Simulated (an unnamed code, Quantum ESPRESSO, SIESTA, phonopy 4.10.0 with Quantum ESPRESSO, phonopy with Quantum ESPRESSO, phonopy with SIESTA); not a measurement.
# LiSc (Pm-3m): phonons from several programs

Aim: the phonons of LiSc (Pm-3m) from the forces of several programs and bases.

Calculated with Quantum ESPRESSO 7.5; DFT PBE, plane waves, GBRV ultrasoft pseudopotentials (first level).

The structure was built from a prototype and need not be the compound's stable phase.

### Step 1. Starting point

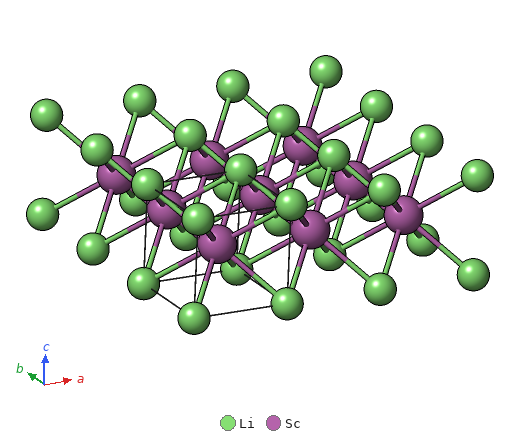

The cell as given, slightly off an axis (lithium green, scandium purple). 3×3×1 cells are drawn. Some periodic images of atoms are drawn too.

### Step 2. A first look

A cheap run with smearing and empty bands tells whether the crystal has a gap, which sets the smearing width and the k meshes later on.

This step: DFT PBE, scalar-relativistic, plane waves, PAW; PAW set soft_1 (unnamed code).

input.yaml reads:

```yaml
crystal:
  lattice:
    - [3.52230651, 0.0, 0.0]
    - [0.0, 3.52230651, 0.0]
    - [0.0, 0.0, 3.52230651]
  atoms:
    - { symbol: Li, position: [0.0, 0.0, 0.0] }
    - { symbol: Sc, position: [0.5, 0.5, 0.5] }
kpoints:
  mp_grid: { grid: [6, 6, 6] }
hamiltonian:
  xc: pbe
  pseudopotentials: { kind: paw, paw: { folder: soft_1 } }
scf:
  occupations: { method: gaussian, width: 0.1 }
output:
  forces: true
  stress: true
  eigenvalues: true
```

On the command line:

```bash
dft run input.yaml --threads 4 --pin off --max-ram 9216MiB --backend cpu --events-out ev --progress --plain --runs-dir out
```

Numbers of over 12 decimals in the logs are rounded to 6 here.

What it wrote:

```text
Engine: dft, aarch64-unknown-linux-gnu
Pseudopotentials: kind: paw
Pseudopotential: Li, paw, valence charge 3, recommended cutoff 420 eV (normal), soft_1/Li.paw
Pseudopotential: Sc, paw, valence charge 11, recommended cutoff 420 eV (normal), soft_1/Sc.paw
Functional definition: PBE
  parameter kappa = 0.804
  parameter beta = 0.066725
  exchange = pbe_x(kappa = kappa, mu = beta*pi^2/3)
  correlation = pbe_c(beta = beta)
Crystal: 2 atoms, lattice volume = 43.700 Å³
Basis set: ecut = 420 eV, 847 PW (Γ), exchange–correlation on 48×48×48 points (8 copies of the dense FFT grid, shifted against one another)
Bands: 11, of which v1, the nominal top of the filled ones, is band 7 counted from 1 (6 counted from 0)
Symmetry: 48 space group operations
Space group: Pm-3m (ITA 221), of the structure as read, at distance tolerance 3.5e-5 Å
k-points: 20 of 216
Non-local potential: Li, projectors of the file, l = 0: 3, l = 1: 2, l = 2: 1
[...]
E_aug_tail   = 0.000306  (compensation charges beyond the density's cutoff)
  E_ewald      = -862.138386
  E_smearing   = -0.014985  (= −TS)
  E_closure    = -0.000000  (closes the sum)
  Σ components = -2340.072295   (vs F -2340.072295, Δ=0.00e0)
--- Forces (eV/Å), atoms counted from 1 ---
  atom   1  Li    -0.00000000    -0.00000000    -0.00000000
  atom   2  Sc     0.00000000    -0.00000000     0.00000000
  max |Σ_I F_I| component: 2.20e-29 eV/Å
--- Stress (GPa, compression-positive) ---
       -1.079281       0.000000       0.000000
        0.000000      -1.079281       0.000000
        0.000000       0.000000      -1.079281
  P = ⅓ Tr σ = -1.0793 GPa (-10.793 kbar)
--- Band table (eV; the first three rows and the last of 20) ---
  k-point 0: bands = [... 3 lower, -22.9848, -22.9848, 1.1297, 5.6478, 5.6478, 8.0322, 8.0322, 8.0322]
  k-point 1: bands = [... 3 lower, -22.9827, -22.9827, 1.4520, 5.6164, 5.7480, 7.6931, 7.6931, 8.0545]
  k-point 2: bands = [... 3 lower, -22.9786, -22.9786, 2.3108, 5.1921, 5.9636, 7.1842, 7.1842, 8.0997]
  k-point 19: bands = [... 3 lower, -23.0596, -23.0596, 4.9616, 4.9616, 4.9616, 8.6687, 8.6687, 9.7677]
[key lines of the parts left out:]
SCF converged after 7 iterations
Free energy (F): -2340.072295 eV
Fermi energy:    5.625881 eV
```

Wall time 0.32 s (4 threads of Arm Neoverse V2, shared host); peak memory 0.28 GiB; 0.84 s of CPU time.

Worked out from the results:

```yaml
pressure: -1.079 GPa
volume_per_atom: 21.85 Å³
gap_on_the_k_mesh: 0 eV
```

No gap opens on this mesh, so smearing is kept; the start stands at -1.1 GPa.

### Step 3. Relaxing the cell, Quantum ESPRESSO PBE

A level has its own equilibrium cell, which is sought here; levels that aren't relaxed below take the first one's cell. Plane waves with GBRV ultrasoft potentials: the basis doesn't move with the atoms and converges with the cutoff.

This step: DFT PBE, plane waves, GBRV ultrasoft pseudopotentials (Quantum ESPRESSO 7.5).

relax.py reads:

```python
import os
import numpy as np
from ase.io import read, write
from ase.calculators.espresso import Espresso, EspressoProfile
from ase.constraints import FixSymmetry
from ase.optimize import BFGS
from ase.filters import FrechetCellFilter

def calculator(label):
    return Espresso(profile=EspressoProfile(command='mpirun -n 4 pw.x -nk 4', pseudo_dir=os.path.abspath('pseudo')), directory=label,
                    pseudopotentials={'Li': 'Li.upf', 'Sc': 'Sc.upf'}, kpts=(12, 12, 12),
                    input_data=dict(ecutwfc=61.0, ecutrho=366.0, occupations='smearing', smearing='fd', degauss=0.00735, conv_thr=1e-10,
                                    mixing_beta=0.7, electron_maxstep=200, tprnfor=True, tstress=True))

atoms = read('POSCAR')
atoms.set_constraint(FixSymmetry(atoms, symprec=1e-3))
atoms.calc = calculator('relax')
opt = BFGS(FrechetCellFilter(atoms), trajectory='relax.traj')
if not opt.run(fmax=0.002, steps=80):
    raise RuntimeError('relaxation not converged')
print('cell', atoms.cell.cellpar().round(4), 'volume per atom', round(atoms.get_volume() / len(atoms), 4))
```

POSCAR reads:

```
Li Sc
 1.0000000000000000
     3.5223065099999999    0.0000000000000000    0.0000000000000000
     0.0000000000000000    3.5223065099999999    0.0000000000000000
     0.0000000000000000    0.0000000000000000    3.5223065099999999
 Li  Sc 
   1   1
Direct
  0.0000000000000000  0.0000000000000000  0.0000000000000000
  0.5000000000000000  0.5000000000000000  0.5000000000000000
```

On the command line:

```bash
python relax.py
```

What it wrote:

```text
[clock times left out]
Step          Energy          fmax
BFGS:    0    -1479.876739        0.133872
BFGS:    1    -1479.877453        0.120806
BFGS:    2    -1479.880494        0.002123
BFGS:    3    -1479.880497        0.000136
cell [ 3.4885  3.4885  3.4885 90.     90.     90.    ] volume per atom 21.2269
```

Step by step:

```csv
step,energy less that of the first step (eV),volume (Å³)
1,0.0000,43.70
2,-0.0007,43.57
3,-0.0038,42.43
4,-0.0038,42.45
```

```csv
"conventional cell, symmetrised",before,after,change
a (Å),3.522,3.488,-1.0 %
b (Å),3.522,3.488,-1.0 %
c (Å),3.522,3.488,-1.0 %
volume (Å³/atom),21.85,21.23,-2.9 %
```

The relaxed structure:

```
Li Sc
1.0
     3.48850    0.00000    0.00000
     0.00000    3.48850    0.00000
     0.00000    0.00000    3.48850
Li Sc
1 1
Cartesian
  0.0000 0.0000 0.0000
  1.7442 1.7442 1.7442
```

Numbers from this step:

```yaml
volume_per_atom: 21.23 Å³
```

The cutoff is raised for this step, since the stress converges more slowly than the forces and a low one would shrink the cell.

### Step 4. Displaced cells, Quantum ESPRESSO PBE (own cell)

Moving one atom of a 2×2×2 supercell by 0.02 Å and reading all forces gives a row of force constants; symmetry keeps the number of cells small.

forces.py reads:

```python
import os
import numpy as np
from ase.io import read, write
from ase.calculators.espresso import Espresso, EspressoProfile
from glob import glob

def calculator(label):
    return Espresso(profile=EspressoProfile(command='mpirun -n 4 pw.x -nk 4', pseudo_dir=os.path.abspath('pseudo')), directory=label,
                    pseudopotentials={'Li': 'Li.upf', 'Sc': 'Sc.upf'}, kpts=(5, 5, 5),
                    input_data=dict(ecutwfc=45.0, ecutrho=270.0, occupations='smearing', smearing='fd', degauss=0.00735, conv_thr=1e-10,
                                    mixing_beta=0.7, electron_maxstep=200, tprnfor=True, tstress=False))

forces = []
for name in sorted(glob('POSCAR-*')):
    atoms = read(name, format='vasp')
    atoms.calc = calculator(name.replace('POSCAR', 'disp'))
    forces.append(atoms.get_forces())
    print(name, 'energy', round(atoms.get_potential_energy(), 6), 'eV  largest force', round(float(abs(forces[-1]).max()), 5), 'eV/A', flush=True)
np.save('forces.npy', np.array(forces))
```

POSCAR reads:

```
Li Sc
 1.0000000000000000
     3.4884989000000002    0.0000000000000000    0.0000000000000000
     0.0000000000000000    3.4884989000000002    0.0000000000000000
     0.0000000000000000    0.0000000000000000    3.4884989000000002
 Li  Sc 
   1   1
Direct
  0.0000000000000000  0.0000000000000000  0.0000000000000000
  0.5000000000000000  0.5000000000000000  0.5000000000000000
```

displace.py reads:

```python
import phonopy
from phonopy.interface.calculator import read_crystal_structure, write_supercells_with_displacements

cell, info = read_crystal_structure('POSCAR', interface_mode='vasp')
ph = phonopy.Phonopy(cell, supercell_matrix=[2, 2, 2], primitive_matrix='P')
ph.generate_displacements(distance=0.02)
write_supercells_with_displacements('vasp', ph.supercell, ph.supercells_with_displacements)
ph.save('phonopy_disp.yaml')
print(len(ph.supercells_with_displacements), 'displaced supercells of', len(ph.supercell), 'atoms')
```

On the command line:

```bash
python displace.py
python forces.py
```

What it wrote:

```text
POSCAR-001 energy -11839.030694 eV  largest force 0.05185 eV/A
POSCAR-002 energy -11839.030653 eV  largest force 0.05599 eV/A
```

Hardware: 4 MPI ranks.

The largest force components lie between 0.052 and 0.056 eV/Å. The forces are taken at 45 Ry, well under the cutoff of the relaxation, so they carry a larger basis error.

### Step 5. From forces to phonons, Quantum ESPRESSO PBE (own cell)

Forces over shifts give the constants, symmetry fills in the rest, and the drift of the forces is removed so that the acoustic modes vanish at Γ. Only wavevectors that fit the supercell are exact.

phonons.py reads:

```python
import numpy as np
import phonopy

ph = phonopy.load('phonopy_disp.yaml', produce_fc=False, is_nac=False)
f = np.load('forces.npy')
ph.forces = f - f.mean(axis=1, keepdims=True)
ph.produce_force_constants()
ph.symmetrize_force_constants()
ph.run_mesh([2, 2, 2], is_gamma_center=True)
for q, w, x in zip(ph.mesh.qpoints, ph.mesh.weights, ph.mesh.frequencies):
    print('q', np.round(q, 4), 'weight', w, 'THz', np.round(x, 3))
ph.run_mesh([15, 15, 15], is_gamma_center=True)
ph.run_thermal_properties(temperatures=[100, 300], cutoff_frequency=0.05)
for t, F, S, C in zip(*ph.thermal_properties.thermal_properties):
    print(f'T {t:.0f} K  F {F:.3f} kJ/mol  S {S:.3f} J/K/mol  Cv {C:.3f} J/K/mol')
```

On the command line:

```bash
python phonons.py
```

What it wrote:

```text
q [0. 0. 0.] weight 1 THz [-0.    -0.     0.    10.655 10.655 10.655]
q [-0.5  0.   0. ] weight 3 THz [ 3.374  3.704  3.704  9.198 10.156 10.156]
q [-0.5 -0.5  0. ] weight 3 THz [ 2.792  2.794  2.794  9.037  9.037 10.738]
q [-0.5 -0.5 -0.5] weight 1 THz [5.447 5.447 5.447 8.781 8.781 8.781]
T 100 K  F 7.130 kJ/mol  S 18.253 J/K/mol  Cv 25.437 J/K/mol
T 300 K  F -0.902 kJ/mol  S 58.352 J/K/mol  Cv 44.790 J/K/mol
```

Worked out from the results:

* share of modes beyond 3i cm⁻¹ on the dense interpolated mesh: 0
* mean frequency: 217.4 cm⁻¹
* Debye temperature (second moment): 452 K
* logarithmic mean frequency: 185.6 cm⁻¹
* lowest frequency on the path: 0 cm⁻¹
* highest optical zone-centre mode (no LO-TO term): 355.4 cm⁻¹
* lowest optical zone-centre mode: 355.4 cm⁻¹
* lowest mode on the q mesh (acoustic ones at the zone centre apart): 93.12 cm⁻¹
* zero-point energy per atom: 40.42 meV
* heat capacity at 300 K: 22.40 J/(mol atoms K)
* vibrational entropy at 300 K: 29.19 J/(mol atoms K)

No LO-TO term; unit eigenvectors of the mass-weighted matrix. Modes at Γ, with each element's share of the kinetic energy:

```csv
mode,frequency (cm⁻¹),symmetry,Li %,Sc %
1,0.0,T1u,13,87
2,0.0,T1u,13,87
3,0.0,T1u,13,87
4,355.4,T1u,87,13
5,355.4,T1u,87,13
6,355.4,T1u,87,13
```

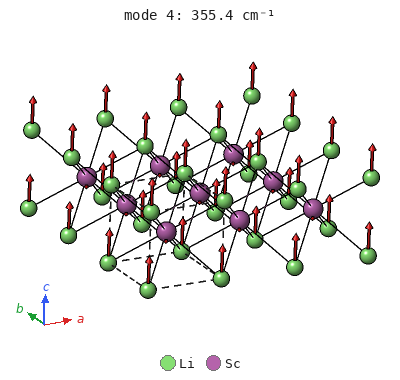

Displacement patterns of mode 4 at Γ; arrows are exaggerated. 3×3×1 cells are drawn. Some periodic images of atoms are drawn too.

Frequencies (cm⁻¹) at each irreducible wavevector; negative means imaginary. Frequencies by wavevector:

```csv
q (fractions),star,mode 1,mode 2,mode 3,mode 4,mode 5,mode 6
0 0 0,1,0,0,0,355.4,355.4,355.4
-0.5 0 0,3,112.5,123.5,123.5,306.8,338.8,338.8
-0.5 -0.5 0,3,93.12,93.21,93.21,301.4,301.4,358.2
-0.5 -0.5 -0.5,1,181.7,181.7,181.7,292.9,292.9,292.9
```

Phonopy, no LO-TO term. Phonon branches along the path, in cm⁻¹:

```csv
point,branch 1,branch 2,branch 3,branch 4,branch 5,branch 6
Γ,0,0,0,355,355,355
X,112,124,124,307,339,339
M,93,93,93,302,302,358
Γ,0,0,0,355,355,355
R,182,182,182,293,293,293
X,112,124,124,307,339,339
jump to R,182,182,182,293,293,293
M,93,93,93,302,302,358
```

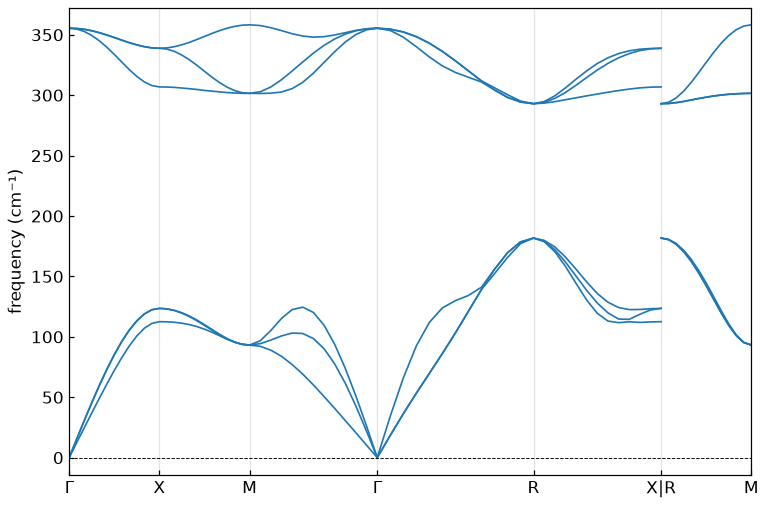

Phonon branches along the path.

The phonon density of states has structure finer than the step of the table below, so its rows give means over 25 cm⁻¹, whole bins alone (the curve runs from -10 to 379 cm⁻¹). Peaks (cm⁻¹: height): Li 305.3: 0.0707, 344.4: 0.0630; Sc 122.0: 0.0699.

Phonopy on the run's constants, 17x17x17 mesh, Gaussian sigma 2.8 cm-1. Phonon density of states against wavenumber; means over each step; values in 1/cm⁻¹/cell:

```csv
wavenumber (cm⁻¹),Li,Sc
25,1.5e-4,0.00108
50,5.6e-4,0.00447
75,0.00119,0.0120
100,0.00196,0.0389
125,0.00104,0.0457
150,3.0e-4,0.00986
175,4.1e-5,0.00273
200,0,1.5e-6
225,0,0
250,0,0
275,1.2e-5,0
300,0.0377,0.00178
325,0.0407,0.00173
350,0.0362,0.00173
```

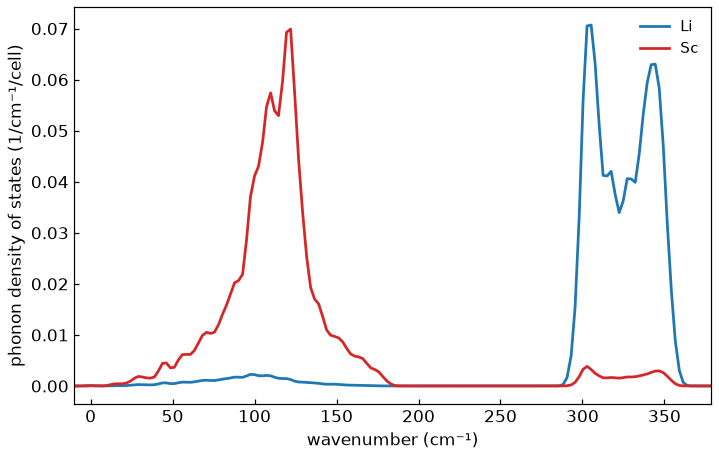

Phonon density of states, plotted against wavenumber.

Harmonic thermodynamic functions per atom, summed by phonopy over a mesh off the zone centre; melting is ignored. Thermodynamic functions:

```csv
T (K),F_vib (meV/atom),S (J/mol-atom/K),C_V (J/mol-atom/K)
0,40.42,0,0
50,40.01,2.779,5.972
100,36.94,9.138,12.72
200,21.29,20.57,19.88
300,-4.71,29.19,22.4
400,-38.53,35.8,23.45
500,-78.46,41.09,23.96
600,-123.4,45.49,24.25
700,-172.5,49.24,24.43
800,-225.3,52.51,24.55
900,-281.2,55.41,24.63
1000,-340.1,58.01,24.69
```

The lowest mode on the 2×2×2 mesh, acoustic ones at Γ apart, lies at 93 cm⁻¹.

### Step 6. The level's own cell, SIESTA PBE DZ

A level has its own equilibrium cell, which is sought here; levels that aren't relaxed below take the first one's cell. Strictly confined atomic orbitals (DZ) keep the basis small; forces then carry an error of the basis and a ripple from the real-space grid.

This step: DFT PBE, numerical atomic orbitals (DZ), PseudoDojo norm-conserving pseudopotentials converted to PSML (SIESTA 5.4.2).

relax.py reads:

```python
import os
import numpy as np
from ase.io import read, write
from ase.units import Rydberg
from ase.calculators.siesta import Siesta
from ase.calculators.siesta.parameters import Species
from ase.constraints import FixSymmetry
from ase.optimize import BFGS
from ase.filters import FrechetCellFilter

def calculator(label):
    return Siesta(label='siesta', directory=label, command='mpirun -n 4 siesta < PREFIX.fdf > PREFIX.out', xc='PBE', basis_set='DZ',
                  energy_shift=0.005 * Rydberg, mesh_cutoff=800 * Rydberg, spin='non-polarized', pseudo_path=os.path.abspath('pseudo'), symlink_pseudos=True,
                  species=[Species(symbol=e, basis_set='DZ', pseudopotential=e + '.psml') for e in ['Li', 'Sc']],
                  fdf_arguments={'kgrid.MonkhorstPack': ['12 0 0 0.0', '0 12 0 0.0', '0 0 12 0.0'], 'SCF.DM.Tolerance': 1e-6, 'MaxSCFIterations': 200, 'SCF.MustConverge': True,
                                 'ElectronicTemperature': '0.1 eV', 'SCF.Mixer.Weight': 0.2, 'SCF.Mixer.History': 8, 'Diag.ParallelOverK': True, 'PAO.Polarization.NonPerturbative': True,
                                 'Grid.CellSampling': ['0.5 0.5 0.0', '0.5 0.0 0.5', '0.0 0.5 0.5']})

atoms = read('POSCAR')
atoms.set_constraint(FixSymmetry(atoms, symprec=1e-3))
atoms.calc = calculator('relax')
opt = BFGS(FrechetCellFilter(atoms), trajectory='relax.traj')
if not opt.run(fmax=0.002, steps=80):
    raise RuntimeError('relaxation not converged')
print('cell', atoms.cell.cellpar().round(4), 'volume per atom', round(atoms.get_volume() / len(atoms), 4))
```

POSCAR is that of step 4.

On the command line:

```bash
python relax.py
```

What it wrote:

```text
[clock times left out]
Step          Energy          fmax
BFGS:    0    -1511.244040        0.054140
BFGS:    1    -1511.244161        0.050061
BFGS:    2    -1511.244863        0.001601
cell [ 3.4706  3.4706  3.4706 90.     90.     90.    ] volume per atom 20.9025
```

Hardware: 4 MPI ranks.

Step by step:

```csv
step,energy less that of the first step (eV),volume (Å³)
1,0.0000,42.45
2,-0.0001,42.40
3,-0.0008,41.80
```

```csv
"conventional cell, symmetrised",before,after,change
a (Å),3.488,3.471,-0.5 %
b (Å),3.488,3.471,-0.5 %
c (Å),3.488,3.471,-0.5 %
volume (Å³/atom),21.23,20.90,-1.5 %
```

Final coordinates:

```
CELL_PARAMETERS angstrom
3.47064 0.00000 0.00000
0.00000 3.47064 0.00000
0.00000 0.00000 3.47064
ATOMIC_POSITIONS crystal
Li 0.00000 0.00000 0.00000
Sc 0.50000 0.50000 0.50000
```

Worked out from the results:

| Quantity | Value |
| --- | --- |
| volume per atom | 20.90 Å³ |

Its volume is 1.5 % below that of the first level.

### Step 7. Forces on displaced supercells, SIESTA PBE DZ (own cell)

forces.py reads:

```python
import os
import numpy as np
from ase.io import read, write
from ase.units import Rydberg
from ase.calculators.siesta import Siesta
from ase.calculators.siesta.parameters import Species
from glob import glob

def calculator(label):
    return Siesta(label='siesta', directory=label, command='mpirun -n 4 siesta < PREFIX.fdf > PREFIX.out', xc='PBE', basis_set='DZ',
                  energy_shift=0.005 * Rydberg, mesh_cutoff=800 * Rydberg, spin='non-polarized', pseudo_path=os.path.abspath('pseudo'), symlink_pseudos=True,
                  species=[Species(symbol=e, basis_set='DZ', pseudopotential=e + '.psml') for e in ['Li', 'Sc']],
                  fdf_arguments={'kgrid.MonkhorstPack': ['5 0 0 0.0', '0 5 0 0.0', '0 0 5 0.0'], 'SCF.DM.Tolerance': 1e-6, 'MaxSCFIterations': 200, 'SCF.MustConverge': True,
                                 'ElectronicTemperature': '0.1 eV', 'SCF.Mixer.Weight': 0.2, 'SCF.Mixer.History': 8, 'Diag.ParallelOverK': True, 'PAO.Polarization.NonPerturbative': True,
                                 'Grid.CellSampling': ['0.5 0.5 0.0', '0.5 0.0 0.5', '0.0 0.5 0.5']})

forces = []
for name in sorted(glob('POSCAR-*')):
    atoms = read(name, format='vasp')
    atoms.calc = calculator(name.replace('POSCAR', 'disp'))
    forces.append(atoms.get_forces())
    print(name, 'energy', round(atoms.get_potential_energy(), 6), 'eV  largest force', round(float(abs(forces[-1]).max()), 5), 'eV/A', flush=True)
np.save('forces.npy', np.array(forces))
```

POSCAR reads:

```
Li Sc
 1.0000000000000000
     3.4706380999999999    0.0000000000000000    0.0000000000000000
     0.0000000000000000    3.4706380999999999    0.0000000000000000
     0.0000000000000000    0.0000000000000000    3.4706380999999999
 Li  Sc 
   1   1
Direct
  0.0000000000000000  0.0000000000000000  0.0000000000000000
  0.4999999999999999  0.4999999999999999  0.4999999999999999
```

displace.py is that of step 4.

On the command line:

```bash
python displace.py
python forces.py
```

What it wrote:

```text
POSCAR-001 energy -12089.332801 eV  largest force 0.0607 eV/A
POSCAR-002 energy -12089.332709 eV  largest force 0.07064 eV/A
```

Worked out from the results:

```yaml
net_force_left_over_by_displaced_cell: 1.00e-5, 1.30e-4 eV/Å
```

The largest force components lie between 0.061 and 0.071 eV/Å.

[end of part 1 of 2]

[Host names and launcher messages were left out of these logs when they were recorded.]

[Logs are printed without paths, hosts, clocks, repeated set-up lines and the standing remarks that a program may print on its own settings, such as how far it seeks lower states.]

[Hosts, paths, dates, database ids (printed as entryN), source tags and the programs' standing remarks are cut or masked in the printed files.]
